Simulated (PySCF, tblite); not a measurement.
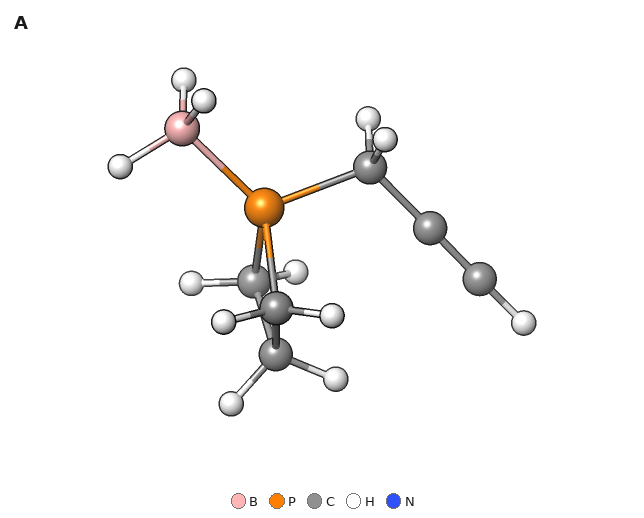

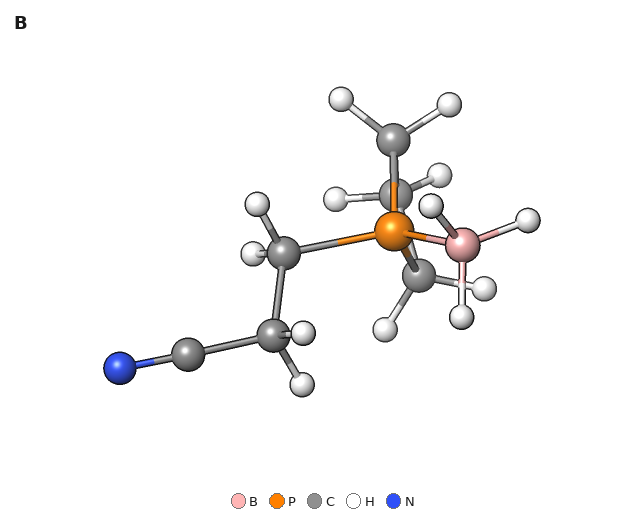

Two related species, optimised with GFN2-xTB; properties computed with PySCF 2.14.0. Both: charge 0, singlet.

**What are A and B?**

A is C6H12BP ([BH3-][P+]1(CC#C)CCC1), B is C6H13BNP ([BH3-][P+]1(CCC#N)CCC1).

Compare them. With PBE0/pcSseg-1: dipole moment (D), HOMO–LUMO gap (eV), HOMO energy (Kohn–Sham orbital) (eV), shielding of P (ppm), Hirshfeld charge of P (e), IAO charge of P (e). With GFN2-xTB: mean P–B length (Å), mean P–C length (Å).

| quantity | A | B |
| --- | --- | --- |
| dipole moment (D) | 4.69 | 5.13 |
| HOMO–LUMO gap (eV) | 8.23 | 8.31 |
| HOMO energy (Kohn–Sham orbital) (eV) | −7.96 | −8.36 |
| shielding of P (ppm) | 269.5 | 276.7 |
| Hirshfeld charge of P (e) | 0.39 | 0.39 |
| IAO charge of P (e) | 1.03 | 1.01 |
| mean P–B length (Å) | 1.920 | 1.921 |
| mean P–C length (Å) | 1.859 | 1.858 |

Each is one conformer, and GFN2-xTB frequency runs at these geometries show minima.

The geometry is semi-empirical. Around B, P such bond lengths and angles can be off by a tenth of an ångström or more and by several degrees, and values that hang on the shape move with them.

Cost: of two of the runs behind this (PBE0/pcSseg-1 NMR shielding; inputs of 20 to 22 atoms), the shorter took 93 s of wall time and the longer 3 min, on one thread (processor not recorded).
